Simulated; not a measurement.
# BSiH3OF: geometry relaxation

System: BSiH3OF, multiplicity 2.
Method: r2SCAN/def2-SVP, UKS.

Figures and captions count atoms from 1; the log counts them from 0 in places.

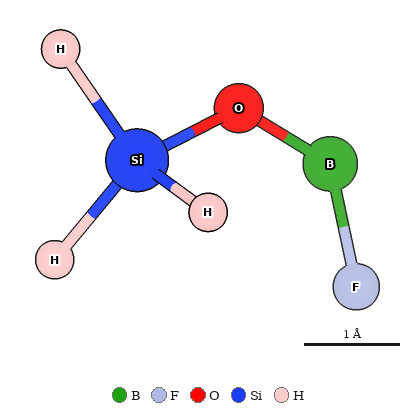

The starting structure (ball-and-stick view, seen at a tilt). Bond lengths as drawn: B–F 1.33 Å, B–O 1.34 Å, H–Si 1.48 Å and O–Si 1.66 Å.

### Input file
```yaml
crystal:
  periodic: [false, false, false]
  atoms:
    - {symbol: B, position_ang: [0.585700, -1.261700, 0.687700]}
    - {symbol: F, position_ang: [-0.607700, -1.793900, 0.922400]}
    - {symbol: O, position_ang: [0.726600, -0.084400, 0.064800]}
    - {symbol: Si, position_ang: [-0.345100, 1.014900, -0.568200]}
    - {symbol: H, position_ang: [-1.234600, 1.517600, 0.506100]}
    - {symbol: H, position_ang: [0.469500, 2.116500, -1.124900]}
    - {symbol: H, position_ang: [-1.146900, 0.370000, -1.635500]}
basis:
  gaussian: {orbitals: def2-SVP}
magnetization: {spin_polarized: true, initial_magnetization: 1}
hamiltonian: {xc: {name: r2SCAN}}
relax: {}
```

Hardware: 1 thread of Intel Xeon @ 2.90GHz (Ice Lake), 64 GiB of memory available, shared host.

Command:
```bash
dft run input.yaml --threads 1 --pin off --max-ram 3480MiB --events-out events.jsonl --progress --plain --runs-dir runs
```

### Log
```
The last accepted step is kept in runs//last_step.txt (removed where the run ends without a failure and the disk answers)
Functional definition: r2SCAN
  name "r2SCAN"
  parameter k0 = 0.174
  parameter k1 = 0.065
  parameter a1 = 4.9479
  exchange = r2scan_x(k0 = k0, k1 = k1, a1 = a1)
  correlation = r2scan_c
815 factors; their error is unknown
mean field evaluation 1: about -13354.0646 eV, gradient 3.5e1 eV
mean field evaluation 2: about -13341.8417 eV, gradient 6.6e1 eV
mean field evaluation 4: about -13358.1439 eV, gradient 4.6e0 eV
mean field evaluation 8: about -13358.2117 eV, gradient 3.0e-2 eV
mean field evaluation 16: about -13358.1612 eV, gradient 4.8e-5 eV
mean field -13358.16117895 eV, -490.9033688395 hartree, gradient 4.8e-5 eV, S^2 0.753244; 0 other end points of the search recorded, 0 dependent functions left out
the calculation of the forces begins
reference -13358.16119077 eV, -490.9033692738 hartree; 20, 19 occupied and 55, 56 virtual orbitals, 815 factors
relax step   1: F+E_penalty+E_count = -13358.16117895 eV  Δ(F+E_penalty+E_count) = +0.000e0 eV  max|allowed force component| = 7.219e-1 eV/Å  Δτ_max = 0.0000 Å  (28 SCF iters, accepted)
these checks for a lower state are left out or cut short: starts, cluster_reference, orbital_swaps, neighbouring_geometries, increment
815 factors; their error is unknown
mean field -13358.17381389 eV, -490.9038331650 hartree, gradient 9.2e-6 eV, S^2 0.753268; 0 other end points of the search recorded, 0 dependent functions left out
the calculation of the forces begins
reference -13358.17382573 eV, -490.9038336002 hartree; 20, 19 occupied and 55, 56 virtual orbitals, 815 factors
relax step   2: F+E_penalty+E_count = -13358.17381389 eV  Δ(F+E_penalty+E_count) = -1.263e-2 eV  max|allowed force component| = 3.927e-1 eV/Å  Δτ_max = 0.0134 Å  (33 SCF iters, accepted)
these checks for a lower state are left out or cut short: starts, cluster_reference, orbital_swaps, neighbouring_geometries, increment
815 factors; their error is unknown
mean field -13358.17954035 eV, -490.9040436084 hartree, gradient 1.0e-5 eV, S^2 0.753304; 0 other end points of the search recorded, 0 dependent functions left out
the calculation of the forces begins
reference -13358.17955220 eV, -490.9040440442 hartree; 20, 19 occupied and 55, 56 virtual orbitals, 815 factors
relax step   3: F+E_penalty+E_count = -13358.17954035 eV  Δ(F+E_penalty+E_count) = -5.726e-3 eV  max|allowed force component| = 9.249e-2 eV/Å  Δτ_max = 0.0094 Å  (33 SCF iters, accepted)
these checks for a lower state are left out or cut short: starts, cluster_reference, orbital_swaps, neighbouring_geometries, increment
815 factors; their error is unknown
mean field evaluation 32: about -13358.2254 eV, gradient 2.0e-3 eV
mean field -13358.17834673 eV, -490.9039997437 hartree, gradient 9.7e-6 eV, S^2 0.753280; 0 other end points of the search recorded, 0 dependent functions left out
the calculation of the forces begins
reference -13358.17835857 eV, -490.9040001790 hartree; 20, 19 occupied and 55, 56 virtual orbitals, 815 factors
relax step   4: F+E_penalty+E_count = -13358.17834673 eV  Δ(F+E_penalty+E_count) = +1.194e-3 eV  max|allowed force component| = 3.216e-1 eV/Å  Δτ_max = 0.0106 Å  (32 SCF iters, rejected (line search))
these checks for a lower state are left out or cut short: starts, cluster_reference, orbital_swaps, neighbouring_geometries, increment
815 factors; their error is unknown
mean field -13358.17999766 eV, -490.9040604145 hartree, gradient 9.6e-6 eV, S^2 0.753306; 0 other end points of the search recorded, 0 dependent functions left out
the calculation of the forces begins
reference -13358.18000951 eV, -490.9040608500 hartree; 20, 19 occupied and 55, 56 virtual orbitals, 815 factors
relax step   5: F+E_penalty+E_count = -13358.17999766 eV  Δ(F+E_penalty+E_count) = -4.573e-4 eV  max|allowed force component| = 2.807e-2 eV/Å  Δτ_max = 0.0046 Å  (33 SCF iters, accepted)
these checks for a lower state are left out or cut short: starts, cluster_reference, orbital_swaps, neighbouring_geometries, increment
815 factors; their error is unknown
mean field -13358.18046636 eV, -490.9040776389 hartree, gradient 2.5e-5 eV, S^2 0.753303; 0 other end points of the search recorded, 0 dependent functions left out
the calculation of the forces begins
reference -13358.18047818 eV, -490.9040780733 hartree; 20, 19 occupied and 55, 56 virtual orbitals, 815 factors
relax step   6: F+E_penalty+E_count = -13358.18046636 eV  Δ(F+E_penalty+E_count) = -4.687e-4 eV  max|allowed force component| = 1.127e-2 eV/Å  Δτ_max = 0.0245 Å  (31 SCF iters, accepted)
these checks for a lower state are left out or cut short: starts, cluster_reference, orbital_swaps, neighbouring_geometries, increment
815 factors; their error is unknown
mean field -13358.18057041 eV, -490.9040814624 hartree, gradient 2.4e-5 eV, S^2 0.753299; 0 other end points of the search recorded, 0 dependent functions left out
the calculation of the forces begins
reference -13358.18058220 eV, -490.9040818959 hartree; 20, 19 occupied and 55, 56 virtual orbitals, 815 factors
relax step   7: F+E_penalty+E_count = -13358.18057041 eV  Δ(F+E_penalty+E_count) = -1.040e-4 eV  max|allowed force component| = 6.358e-3 eV/Å  Δτ_max = 0.0217 Å  (31 SCF iters, accepted)
815 factors; their error is unknown
mean field evaluation 64: about -13358.1635 eV, gradient 4.6e0 eV
```

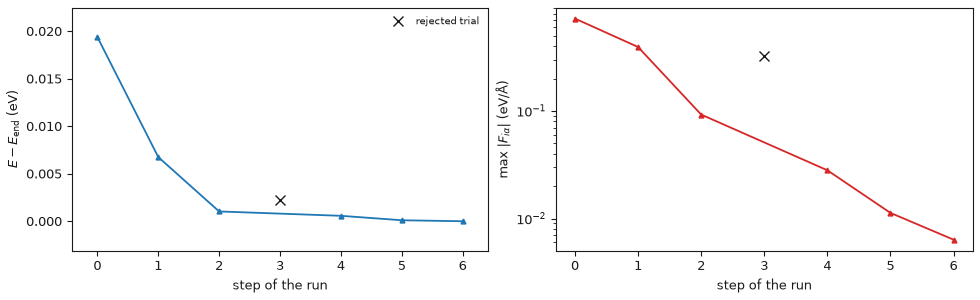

Progress of the relaxation, step by step (the first geometry is step 0 here and step 1 in the log).

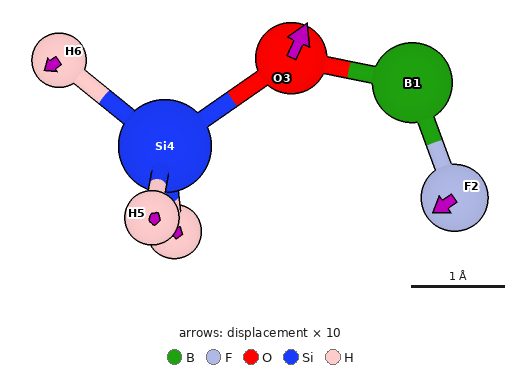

The starting structure with the displacements as pink arrows, magnified 10 times (ball-and-stick view, seen on its broad side). The two geometries are laid on each other by the best rigid fit. The largest move after the best rigid fit is that of O3, 0.043 Å. By element the largest moves are O 0.043 Å, F 0.030 Å, H 0.020 Å, B 0.007 Å, Si 0.001 Å. Among the contacts that change: O3–Si4 1.661 → 1.699 Å, Si4–H5 1.483 → 1.489 Å, Si4–H6 1.479 → 1.484 Å. Among the angles that change: B1–O3–Si4 133.7° → 131.1°. The energy falls by 0.019 eV in 6 geometry steps. Largest force component: 0.72 eV/Å at the start, 0.0064 eV/Å at the end. The line search rejected the trial step at point 3 (counted from 0) and went back. (Atoms are counted from 1 in the order of the input.)

```
mean field -13358.18057041 eV, -490.9040814624 hartree, gradient 2.4e-5 eV, S^2 0.753299; 1 other end points of the search recorded, 0 dependent functions left out
the calculation of the forces begins
reference -13358.18058220 eV, -490.9040818959 hartree; 20, 19 occupied and 55, 56 virtual orbitals, 815 factors
Total energy: -13358.18058220 eV, -490.9040818959 hartree
Atom 0 at     0.581923    -1.266820     0.690508 Å, force     0.000284    -0.001077     0.000612 eV/Å
Atom 1 at    -0.627079    -1.773653     0.911415 Å, force    -0.002517    -0.003929     0.002009 eV/Å
Atom 2 at     0.767261    -0.096228     0.072160 Å, force    -0.006153     0.005711    -0.003330 eV/Å
Atom 3 at    -0.345414     1.015906    -0.568845 Å, force     0.006358     0.004171    -0.002029 eV/Å
Atom 4 at    -1.236884     1.510897     0.515932 Å, force     0.001289    -0.002262     0.002946 eV/Å
Atom 5 at     0.456336     2.130145    -1.132478 Å, force    -0.000606     0.001069    -0.000526 eV/Å
Atom 6 at    -1.148644     0.358753    -1.636293 Å, force     0.001345    -0.003684     0.000319 eV/Å
Dipole moment:    -0.126382     0.271358    -0.150377 e Å
```

### Trajectory as extended XYZ (Å, eV, eV/Å), 7 frames, from step=1 to step=7
```
7
Properties=species:S:1:pos:R:3:forces:R:3 step=1 energy=-13358.16118
B     0.5857   -1.2617    0.6877    0.0021   0.0776  -0.0407
F    -0.6077   -1.7939    0.9224   -0.0179  -0.0412   0.0210
O     0.7266   -0.0844    0.0648    0.6447  -0.7219   0.4124
Si   -0.3451    1.0149   -0.5682   -0.4816   0.5594  -0.3177
H    -1.2346    1.5176    0.5061   -0.0910   0.0597   0.0839
H     0.4695    2.1165   -1.1249    0.0272   0.1063  -0.0563
H    -1.1469    0.3700   -1.6355   -0.0835  -0.0399  -0.1026
7
Properties=species:S:1:pos:R:3:forces:R:3 step=2 energy=-13358.17381
B     0.5881   -1.2711    0.6929   -0.0203   0.0657  -0.0355
F    -0.6053   -1.8041    0.9279   -0.0068  -0.0297   0.0154
O     0.7327   -0.0948    0.0706    0.3822  -0.3927   0.2257
Si   -0.3431    1.0177   -0.5696   -0.3573   0.3604  -0.2076
H    -1.2393    1.5269    0.5037   -0.0106   0.0061   0.0270
H     0.4659    2.1272   -1.1309    0.0217   0.0098  -0.0042
H    -1.1514    0.3771   -1.6422   -0.0090  -0.0195  -0.0209
7
Properties=species:S:1:pos:R:3:forces:R:3 step=3 energy=-13358.17954
B     0.5896   -1.2759    0.6957   -0.0245   0.0537  -0.0295
F    -0.6027   -1.8121    0.9322   -0.0083  -0.0164   0.0084
O     0.7377   -0.1010    0.0741    0.0925  -0.0649   0.0384
Si   -0.3484    1.0241   -0.5732   -0.0844   0.0517  -0.0312
H    -1.2422    1.5332    0.5048    0.0115  -0.0109  -0.0102
H     0.4678    2.1311   -1.1329    0.0028  -0.0162   0.0087
H    -1.1542    0.3796   -1.6483    0.0106   0.0030   0.0154
7
Properties=species:S:1:pos:R:3:forces:R:3 step=4 energy=-13358.17835 accepted=F
B     0.5842   -1.2679    0.6913    0.0138  -0.3216   0.1726
F    -0.6052   -1.8126    0.9322    0.0117   0.0722  -0.0381
O     0.7429   -0.1005    0.0741    0.0469   0.1849  -0.0970
Si   -0.3473    1.0222   -0.5721   -0.1015   0.0989  -0.0572
H    -1.2408    1.5306    0.5062    0.0123  -0.0157  -0.0059
H     0.4665    2.1303   -1.1326    0.0053  -0.0156   0.0085
H    -1.1527    0.3770   -1.6467    0.0115  -0.0032   0.0171
7
Properties=species:S:1:pos:R:3:forces:R:3 step=5 energy=-13358.18000
B     0.5879   -1.2731    0.6942   -0.0113  -0.0232   0.0120
F    -0.6050   -1.8094    0.9306   -0.0025   0.0090  -0.0049
O     0.7422   -0.1001    0.0738    0.0281   0.0206  -0.0099
Si   -0.3498    1.0246   -0.5736   -0.0155  -0.0044   0.0016
H    -1.2423    1.5302    0.5058    0.0021  -0.0012  -0.0011
H     0.4687    2.1295   -1.1320   -0.0028  -0.0011   0.0006
H    -1.1542    0.3772   -1.6464    0.0019   0.0003   0.0017
7
Properties=species:S:1:pos:R:3:forces:R:3 step=6 energy=-13358.18047
B     0.5837   -1.2697    0.6922    0.0113   0.0025  -0.0008
F    -0.6174   -1.7908    0.9206   -0.0089   0.0067  -0.0039
O     0.7558   -0.0976    0.0727    0.0030  -0.0023   0.0013
Si   -0.3472    1.0206   -0.5714   -0.0035  -0.0111   0.0058
H    -1.2385    1.5192    0.5120   -0.0011   0.0014  -0.0013
H     0.4614    2.1309   -1.1329    0.0002   0.0011  -0.0005
H    -1.1503    0.3663   -1.6408   -0.0011   0.0018  -0.0005
7
Properties=species:S:1:pos:R:3:forces:R:3 step=7 energy=-13358.18057
B     0.5819   -1.2668    0.6905    0.0003  -0.0011   0.0006
F    -0.6271   -1.7737    0.9114   -0.0025  -0.0039   0.0020
O     0.7673   -0.0962    0.0722   -0.0062   0.0057  -0.0033
Si   -0.3454    1.0159   -0.5688    0.0064   0.0042  -0.0020
H    -1.2369    1.5109    0.5159    0.0013  -0.0023   0.0029
H     0.4563    2.1301   -1.1325   -0.0006   0.0011  -0.0005
H    -1.1486    0.3588   -1.6363    0.0013  -0.0037   0.0003
```

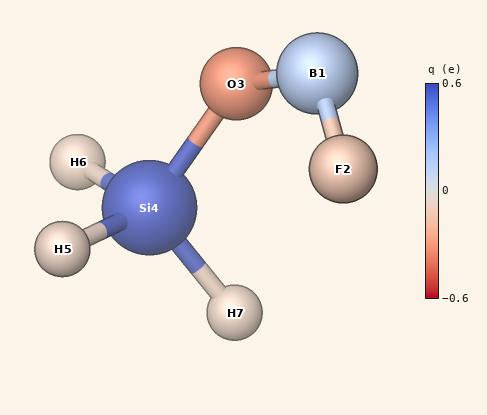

Mulliken charges, as the colour of each atom (ball-and-stick view, seen at a tilt; atoms are numbered from 1 in the order of the input). By element: B +0.14, F −0.12, O −0.34, Si +0.57 and H −0.09 to −0.08 e.

### Summary

- outcome: converged
- total energy: −490.904082 hartree
- basis functions: 75
- largest force: 0.009 eV/Å
- ⟨S²⟩: 0.753
- SCF solution under orbital rotations: stable
- dipole moment: 1.61 D
- wall time: 32 s
- peak memory: 0.23 GiB
